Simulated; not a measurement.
# Glassy 56SnO2-44SiO2 (mol %) (855 atoms): geometry optimisation, part 2 of 2

Aim: bring glassy 56SnO2-44SiO2 (mol %) (855 atoms) to a nearby minimum of the energy and see what moves.

Kohn-Sham DFT, PBE, PAW (set soft_1), plane waves.

The cell: 160 Sn, 125 Si and 570 O. The quench rate of 500 K/ps is orders of magnitude faster than experiment. The network of bonds at the start is that of the classical potential that made the cell. The Brillouin zone is sampled at Γ only, in a cell whose shortest periodic width is 23 Å.

So far. Step 3 (Relaxation): The relaxation changed the energy by -46.6 meV/atom, and atoms moved by 0.25 Å r.m.s., 0.94 Å at most.

## Step 4: Local order after relaxation

Bonds before and after, by the cutoffs listed below:

```csv
pair,bonds before,bonds after,mean before (Å),mean after (Å),spread before (Å),spread after (Å)
O-Sn,860,880,2.059,2.094,0.132,0.130
O-Si,500,502,1.616,1.644,0.047,0.040
```

Density 4.50 g/cm³, 13.64 Å³ an atom.

g(r), total and by pair (bins of 0.2 Å):

```csv
r (Å),total,O-O,O-Sn,O-Si,Sn-Sn,Sn-Si,Si-Si
1.50,0.18,0.00,0.00,0.92,0.00,0.00,0.00
1.70,2.18,0.00,0.00,11.15,0.00,0.00,0.00
1.90,0.75,0.00,2.98,0.06,0.00,0.00,0.00
2.10,1.48,0.00,5.96,0.00,0.00,0.00,0.00
2.30,0.29,0.03,1.13,0.00,0.00,0.00,0.00
2.50,0.41,0.81,0.21,0.00,0.00,0.00,0.00
2.70,1.50,3.31,0.07,0.04,0.00,0.00,0.00
2.90,1.00,1.99,0.14,0.18,0.00,0.32,1.45
3.10,0.92,1.43,0.21,0.32,0.81,0.89,4.55
3.30,1.01,1.07,0.38,0.75,2.96,3.15,0.91
3.50,0.95,0.75,0.64,1.21,1.75,3.00,0.10
3.70,0.94,0.59,1.04,1.38,2.83,0.67,0.34
3.90,0.96,0.68,1.14,1.50,1.82,0.18,0.66
4.10,1.08,0.77,1.22,1.85,0.74,0.43,1.14
4.30,1.06,0.75,1.38,1.54,0.55,0.80,1.02
4.50,1.08,0.77,1.77,1.08,0.44,0.77,1.42
4.70,1.04,0.94,1.42,0.79,0.81,0.88,1.80
4.90,1.05,1.17,1.16,0.67,0.73,1.07,1.44
5.10,1.00,1.29,0.71,0.67,0.77,1.17,1.00
5.30,1.04,1.31,0.68,0.86,0.89,1.02,1.09
5.50,0.98,1.14,0.73,0.91,1.00,1.12,0.96
5.70,0.98,1.06,0.87,0.90,1.12,1.15,0.94
5.90,0.97,1.00,0.81,1.00,1.36,1.21,0.85
6.10,0.95,0.90,0.91,1.11,0.96,1.16,0.59
6.30,0.97,0.88,1.01,1.15,1.20,0.93,0.67
6.50,0.98,0.87,1.15,1.11,1.09,0.75,0.72
6.70,0.98,0.92,1.10,1.04,0.76,0.88,0.97
6.90,0.98,0.91,1.14,1.02,0.88,0.80,0.98
```

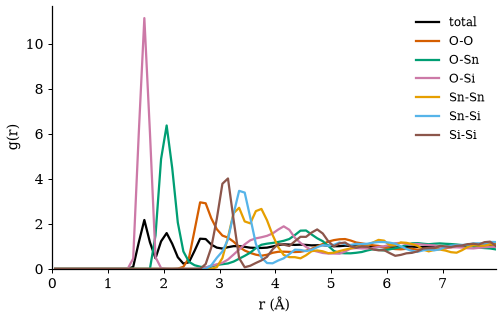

Pair distribution functions, lightly smoothed.

Bonds by pair of elements; cutoffs follow the first minimum of g(r), held within bounds set by covalent radii, and pairs that aren't listed don't count as bonded:

```csv
pair A-B,cutoff (Å),bonds,mean length (Å),spread (Å),shortest (Å),B about A,A about B
O-Sn,2.73,880,2.09,0.13,1.91,1.54,5.5
O-Si,2.16,502,1.64,0.04,1.57,0.881,4.02
```

How many atoms have how many bonded neighbours:

```csv
element,mean,2,3,4,5,6,7
O,2.42,331,236,3,0,0,0
Si,4.02,0,0,123,2,0,0
Sn,5.5,0,0,9,65,83,3
```

Bond angles (no mean is given where the spread exceeds 20°):

```csv
angle,count,mean (°),spread (°)
O-Sn-O,2012,-,-
O-Si-O,758,109,6.9
Sn-O-Sn,532,116,17.9
Si-O-Sn,414,129,16.1
Si-O-Si,111,143,14
```

Oxygen atoms by the number of network formers (Si, P, Ge, B, Al, As, Ga) bound to them:

```csv
network formers bound to O,O atoms,per cent
0,179,31.4
1,280,49.1
2,111,19.5
```

Network units: each former by its oxygen neighbours and how many of them bridge to another former:

```csv
former,O neighbours,bridging O,atoms
Si,4,0,14
Si,4,1,41
Si,4,2,35
Si,4,3,25
Si,4,4,8
Si,5,1,1
Si,5,3,1
```

Bond length by coordination (bonds to H left out):

```csv
element,coordination,atoms,mean bond length (Å)
O,2,331,1.78
O,3,236,2.06
O,4,3,2.20
Si,4,123,1.64
Si,5,2,1.75
Sn,4,9,1.98
Sn,5,65,2.06
Sn,6,83,2.12
Sn,7,3,2.18
```

First main peaks of g(r), for some of the pairs, lie near 2.7 Å (O-O), 2.0 Å (O-Sn), 1.6 Å (O-Si), 3.4 Å (Sn-Si) and 3.1 Å (Si-Si). By these cutoffs 58 % of O atoms have 2, 98 % of Si atoms have 4 and 52 % of Sn atoms have 6 bonded neighbours. Counting bonds to Si alone, not to Sn, 20 % of the oxygens join two of these atoms and 49 % one; 31 % join none. The commonest Si unit has 4 oxygens, 1 of them shared with other formers (41 of 125 atoms).

## Step 5: Single point at the relaxed geometry

The electronic structure is read at the final geometry, in a run of its own.

Contents of input.yaml:

```yaml
crystal:
  lattice:
    - [22.67873, 0.0, 0.0]
    - [0.0, 22.67873, 0.0]
    - [0.0, 0.0, 22.67873]
  atoms:
    - { symbol: Sn, position: [0.12502, 0.13139, 0.91722] }
    - { symbol: Sn, position: [0.51338, 0.74744, 0.57141] }
    - { symbol: Sn, position: [0.32744, 0.10651, 0.97699] }
    - { symbol: Sn, position: [0.74309, 0.41364, 0.97708] }
    - { symbol: Sn, position: [0.97491, 0.06043, 0.39038] }
    - { symbol: Sn, position: [0.12056, 0.08288, 0.38461] }
    - { symbol: Sn, position: [0.43066, 0.01581, 0.46843] }
    - { symbol: Sn, position: [0.51578, 0.52717, 0.87044] }
    - { symbol: Sn, position: [0.50385, 0.67758, 0.87435] }
    - { symbol: Sn, position: [0.48151, 0.7993, 0.97326] }
    - { symbol: Sn, position: [0.82756, 0.86702, 0.87684] }
    - { symbol: Sn, position: [0.50628, 0.90904, 0.54499] }
    - { symbol: Sn, position: [0.12355, 0.37087, 0.34875] }
    - { symbol: Sn, position: [0.88024, 0.89432, 0.73932] }
    - { symbol: Sn, position: [0.05612, 0.83675, 0.26216] }
    - { symbol: Sn, position: [0.24357, 0.43865, 0.63888] }
    - { symbol: Sn, position: [0.39146, 0.84454, 0.61645] }
    - { symbol: Sn, position: [0.40674, 0.33642, 0.37335] }
    - { symbol: Sn, position: [0.80199, 0.19033, 0.26636] }
    - { symbol: Sn, position: [0.84645, 0.20405, 0.88795] }
    - { symbol: Sn, position: [0.26951, 0.37908, 0.38585] }
    - { symbol: Sn, position: [0.93626, 0.13934, 0.768] }
    - { symbol: Sn, position: [0.17474, 0.52216, 0.35652] }
    - { symbol: Sn, position: [0.65209, 0.75984, 0.65416] }
    - { symbol: Sn, position: [0.01784, 0.51244, 0.72397] }
    - { symbol: Sn, position: [0.41863, 0.0709, 0.3368] }
    - { symbol: Sn, position: [0.65205, 0.61364, 0.40011] }
    - { symbol: Sn, position: [0.93988, 0.69778, 0.55487] }
    - { symbol: Sn, position: [0.65355, 0.19505, 0.08395] }
    - { symbol: Sn, position: [0.9019, 0.09589, 0.26626] }
    - { symbol: Sn, position: [0.75077, 0.40869, 0.51901] }
    - { symbol: Sn, position: [0.32822, 0.54797, 0.28416] }
    [... 817 atom lines left out ...]
    - { symbol: O, position: [0.65114, 0.94767, 0.68033] }
    - { symbol: O, position: [0.63498, 0.89812, 0.93925] }
    - { symbol: O, position: [0.57857, 0.04736, 0.41794] }
    - { symbol: O, position: [0.84717, 0.08452, 0.54562] }
    - { symbol: O, position: [0.94438, 0.75237, 0.99341] }
    - { symbol: O, position: [0.88983, 0.28223, 0.76006] }
kpoints:
  mp_grid: { grid: [1, 1, 1] }
hamiltonian:
  xc: pbe
  pseudopotentials: { kind: paw, paw: { folder: soft_1 } }
scf:
  occupations: { method: fixed }
output:
  forces: true
  stress: true
  populations: intrinsic
  dos:
    method: { smearing: { sigma: 0.1 } }
    de: 0.1
    projected: { site_lists: { O: [O], Si: [Si], Sn: [Sn] } }
  eigenvalues: true
  write_density: true
  write_potential: true
  volumetric_format: npy
  elf: true
```

Run with:

```
dft run input.yaml --threads 32 --pin off --max-ram 92160MiB --backend cuda --events-out ev --progress --plain --runs-dir out --max-vram 78GiB
```

Numbers of over 12 decimals in the logs are rounded to 6 here.

Output:

```text
projector tables: rebuilt, as memory chose (as under --projector-tables rebuilt)
[...]
GPU FFT provider: cuFFT
GPU libraries: cuBLAS 13.8.1, cuFFT 12.4.0, cuSOLVER 12.3.2
[...]
Crystal: 855 atoms, lattice volume = 11664.233 Å³
Basis set: ecut = 420 eV, 228007 PW (Γ), exchange–correlation on 320×320×320 points (8 copies of the dense FFT grid, shifted against one another)
Bands: 3935, of which v1, the nominal top of the filled ones, is band 3080 counted from 1 (3079 counted from 0)
Symmetry: 1 space group operations
[...]
k-points: 1
[...]
GPU buffer pool allocated for 4096000 grid points (all kernels)
[...]
GPU projectors: on the FFT box's points about the atoms, with room for 6226250 of them (16 bands a pass); a geometry past the room, sums that fail their trial, or a want of GPU memory keeps the tables, and a block in half precision can take them where they are the faster
[...]
SCF iter   1: F=—  HF=-1367272.290343 eV  |F-HF|=—  |Δ(HF+E_count)|=         —  Δρ=9.16e-2  dr2=9.07e2  ethr=3.10e-3  ⟨swp⟩=4.0  Hψ=14549  notcnv=0  defer=851
[...]
SCF iter  15: F=-1367035.454611 eV  HF=-1367035.454611 eV  |F-HF|=1.37e-8  |Δ(HF+E_count)|=   1.58e-7  Δρ=7.34e-7  dr2=5.82e-8  ethr=1.62e-12  ⟨swp⟩=21.0  Hψ=37598  notcnv=0
SCF 1 converged in 15 iterations: F = -1367035.454611 eV  dr2 = 5.82e-8
[...]
WARN: The input density's exchange-correlation potential varies sharply where the density is thin. Do not read a vacuum level from v_tot or v_xc, or from such a field of the output density. On a cell that repeats whose density bears no net charge and no dipole along the vacuum's axis use v_es (v_loc + v_h of the components); [...]
SCF converged after 15 iterations
Free energy (F): -1367035.454611 eV
[...]
Internal energy: -1367035.454611 eV  (E = F + TS)
E sigma→0 (E₀):  -1367035.454611 eV
Fermi energy:    5.700793 eV
[...]
--- Forces (eV/Å), atoms counted from 1 ---
[... 855 lines of forces left out ...]
  max |Σ_I F_I| component: 1.56e-4 eV/Å
--- Stress (GPa, compression-positive) ---
        1.199809      -0.186139       0.046828
       -0.186139      -0.488480       0.498568
        0.046828       0.498567       0.392403
  P = ⅓ Tr σ = 0.3679 GPa (3.679 kbar)
--- Band table (eV) ---
[... left out ...]
--- intrinsic populations: 855 sites ---
  site symbol       q [e]
[... 855 lines, one an atom, left out ...]
  spilling = -0.000000 (of n_electrons = 6160.000000)
```

It took 43 s on 1 × NVIDIA GB200 with 32 threads of Arm Neoverse V2, shared host; peak memory 9.3 GiB.

That memory is the host's; the program planned up to 63.8 GiB on the GPU.

The program notes that the exchange-correlation potential is rough where the density is thin.

The run gave:

```yaml
free_energy: -1367035.4546 eV
free_energy_per_atom: -1598.8719 eV/atom
scf_cycles: 15
pressure: 0.3679 GPa
r_m_s_force_component: 0.01331 eV/Å
longest_force: 0.1358 eV/Å
fermi_energy: 5.701 eV
spacing_of_highest_filled_and_lowest_empty_level: 0.8461 eV
```

Intrinsic-atomic-orbital charges by element and coordination:

```csv
element,coordination,atoms,mean charge (e),spread,least,most
O,all,570,-0.852,0.0197,-0.914,-0.787
O,2,331,-0.860,0.0178,-0.914,-0.813
O,3,236,-0.840,0.0162,-0.876,-0.787
O,4,3,-0.838,0.0213,-0.854,-0.808
Si,all,125,1.64,0.0291,1.55,1.71
Si,4,123,1.64,0.0281,1.56,1.71
Si,5,2,1.58,0.0213,1.55,1.60
Sn,all,160,1.75,0.0321,1.69,1.83
Sn,4,9,1.77,0.0243,1.75,1.82
Sn,5,65,1.76,0.0295,1.70,1.83
Sn,6,83,1.75,0.0316,1.69,1.81
Sn,7,3,1.71,0.0096,1.70,1.72
```

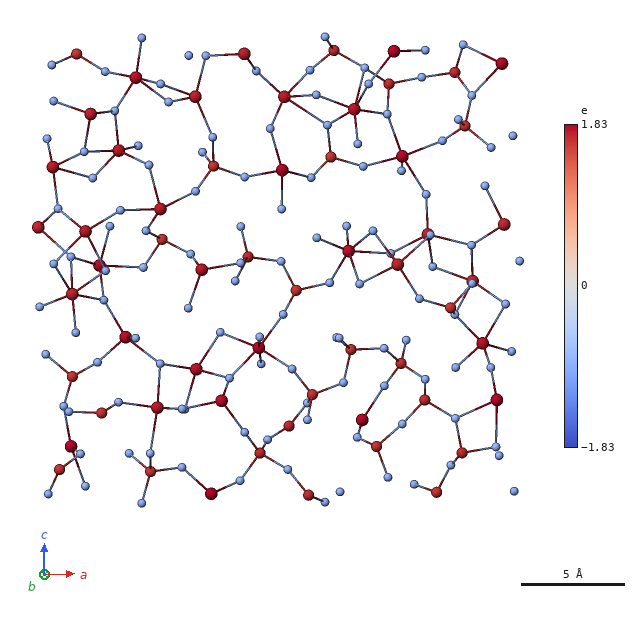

Atoms coloured by intrinsic-atomic-orbital charge. Drawn is a slice 4 Å thick, seen along the normal of the ac plane. Bonds to atoms that aren't drawn are left out.

States in the cell by windows of 1 eV, zero at the Fermi level; some projections on atomic orbitals stand beside the total:

```csv
from (eV),to (eV),total,O p,Sn p,Sn s
-14,-10,0.0,0.0,0.0,0.0
-10,-9,37.7,23.4,0.3,1.8
-9,-8,133.2,80.9,2.3,23.8
-8,-7,202.6,125.2,4.9,42.5
-7,-6,190.3,129.6,8.4,21.7
-6,-5,297.7,220.8,31.2,7.0
-5,-4,393.8,305.6,40.8,5.0
-4,-3,473.2,398.2,29.0,3.5
-3,-2,612.3,558.6,15.3,2.5
-2,-1,764.1,727.2,8.3,1.9
-1,0,314.1,303.5,2.5,0.6
0,1,2.7,1.3,0.1,0.9
1,2,25.9,8.2,1.8,11.0
2,3,64.9,21.3,5.3,27.5
3,4,133.0,44.6,10.7,58.6
4,5,94.4,31.3,9.3,41.4
```

With fixed occupations the program's Fermi level is the highest filled level.

Between -23 and -14 eV lie 2740 more states.

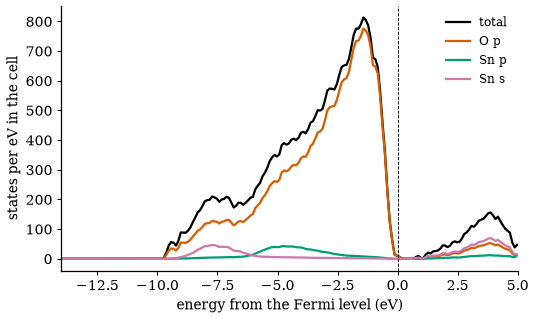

Total and projected density of states, with the broadening of the input.

Not all projections were asked for or kept, so they needn't add up to the total.

The levels nearest the highest filled one (over half full), pooled over k-points and spins:

```csv
level less the highest filled one (eV),occupation
-0.295,2
-0.282,2
-0.265,2
-0.256,2
-0.235,2
0,2
0.846,0
1.24,0
1.24,0
1.42,0
1.47,0
1.57,0
```

Mean intrinsic-atomic-orbital charges: O -0.85, Si +1.64, Sn +1.75 e. The largest share in the top eV of filled states is O p (98 % of the projected weight), and in the lowest eV of empty states Sn s (44 % of the projected weight).

A closer look about Sn134, which has 4 bonded neighbours where the commonest count for Sn is 6: 13 atoms, nearest first, numbered in the order of the input, with positions taken from that point.

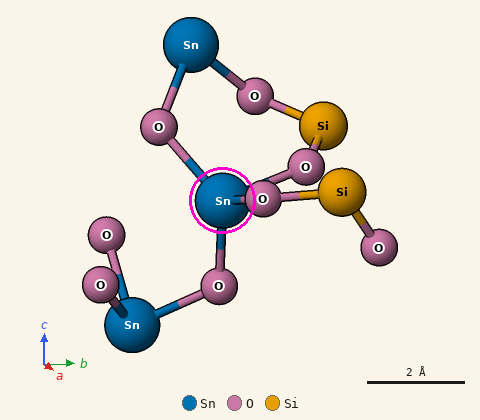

The atoms of the table, within 3.6 Å (arrows a, b, c point along x, y, z); some may hide others; the central atom is ringed.

```csv
atom,x,y,z,distance (Å),bonds,intrinsic-atomic-orbital charge (e),Fx,Fy,Fz (eV/Å)
Sn134,0.00,0.00,0.00,0.00,4,1.75,-0.004,0.017,0.000
O771,-0.41,1.84,0.61,1.98,2,-0.87,0.024,-0.004,-0.010
O522,-0.65,0.05,-1.87,1.98,2,-0.85,0.006,-0.005,0.006
O324,1.93,0.48,0.28,2.01,2,-0.85,0.004,-0.010,-0.001
O295,-0.75,-1.20,1.47,2.04,3,-0.83,-0.001,0.001,-0.002
O801,0.11,-2.59,-1.68,3.09,3,-0.83,0.001,-0.005,0.008
Si238,2.40,2.05,0.43,3.19,4,1.68,-0.023,0.029,0.022
Si233,-1.75,2.46,1.27,3.28,4,1.61,-0.021,0.005,0.012
O344,-2.46,-1.98,-0.99,3.31,2,-0.87,-0.012,-0.012,0.018
O454,-2.63,1.19,1.81,3.40,2,-0.87,0.000,-0.009,0.007
Sn21,-1.44,-1.63,-2.74,3.50,6,1.69,-0.022,0.006,-0.026
O473,1.84,2.94,-0.82,3.56,2,-0.86,0.028,-0.011,-0.027
Sn16,-2.03,-0.28,3.00,3.63,6,1.73,-0.007,0.007,-0.003
```

The column of bonds counts only the pairs O-Sn within 2.73 Å, O-Si within 2.16 Å; other neighbours, such as metal atoms beside each other in a compound, aren't counted, and periodic images can show an atom twice.

## Step 6: Outcome

```json
{"energy change in the relaxation": "-46.61 meV/atom", "r.m.s. displacement": "0.2463 Å", "largest displacement": "0.9367 Å", "free energy per atom": "-1598.8719 eV/atom", "pressure": "0.3679 GPa", "r.m.s. force component": "0.01331 eV/Å", "gap (highest filled to lowest empty level)": "0.8461 eV", "wall time of the 3 DFT runs": "9.8 min"}
```

Relaxation lowers the energy by 46.6 meV/atom and moves atoms by 0.25 Å r.m.s.; the r.m.s. force component goes from 0.72 to 0.013 eV/Å. By the final cutoffs 11 of 1360 bonded pairs parted and 33 joined. The relaxation stopped at its limit, so this isn't yet a minimum. From the first step to the last the energy fell by 39.849 eV, and the largest move was 0.94 Å (O625). The relaxation was not finished: the largest force component stood at 0.13 eV/Å. The O-Sn bonds change most in mean length: from 2.059 Å (spread 0.132) to 2.094 Å (spread 0.130), and their number from 860 to 880. With the cutoffs above, 58 % of O atoms have 2, 98 % of Si atoms have 4 and 52 % of Sn atoms have 6 bonded neighbours. Counting bonds to Si alone, not to Sn, 20 % of the oxygens join two of these atoms and 49 % one; 31 % join none. The highest filled and lowest empty levels differ by 0.846 eV (at Γ alone); a semilocal functional tends to put such gaps too low. In a disordered cell it changes from sample to sample, and tail or defect levels can set it.

**Limits.** The network of bonds at the start is that of the classical potential that made the cell; in DFT 11 of its 1360 bonded pairs passed out of the cutoffs and 33 came within them.

[Logs are printed without paths, hosts, clocks, repeated set-up lines and the standing remarks that a program may print on its own settings, such as how far it seeks lower states.]

[Hosts, paths, dates, database ids (printed as entryN), source tags and the programs' standing remarks are cut or masked in the printed files.]
